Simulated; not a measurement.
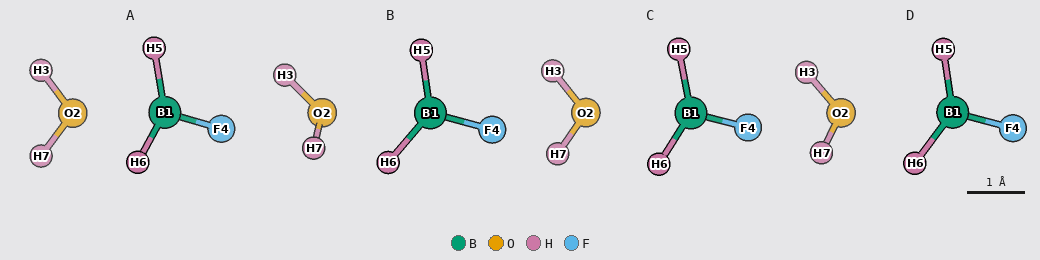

4 geometries from one relaxation of BH$_{4}$OF, in shuffled order. Style: ball-and-stick. Shown at a tilt.

The run was meant to prepare an end point of a later path (reaction) calculation, from a guessed geometry; whether the relaxed structure still is that end point isn't judged here.

The calculation used an electronic-structure code, RHF/6-31G*. Set-up: no spin polarisation; force threshold 0.03 eV/Å; at most 50 steps.

**Order the frames from highest to lowest energy.**

B, D, C, A. They are steps 0, 3, 7, 15, at +20.0 kJ/mol, +9.34 kJ/mol, +3.22 kJ/mol relative to the last. Over 12 accepted moves (15 points after the start) the energy falls by 20.0 kJ/mol. The largest force component goes from 1.3 to 0.0074 eV/Å. The line search rejected the trial steps at points 2, 12, 13 of the run, counted from 0. H7 moves most after the best rigid fit: 0.52 Å. By element the largest moves are H 0.52 Å, O 0.30 Å, F 0.26 Å, B 0.10 Å. Near-neighbour distances that change, for instance: B1–O2 2.607 → 2.220 Å, O2–H7 0.971 → 0.949 Å, B1–F4 1.314 → 1.324 Å. The run took 19 s on 1 thread of Arm Neoverse N1, on a shared host, peak memory 0.11 GiB.

Limits of the set-up: Hartree-Fock leaves out electron correlation.
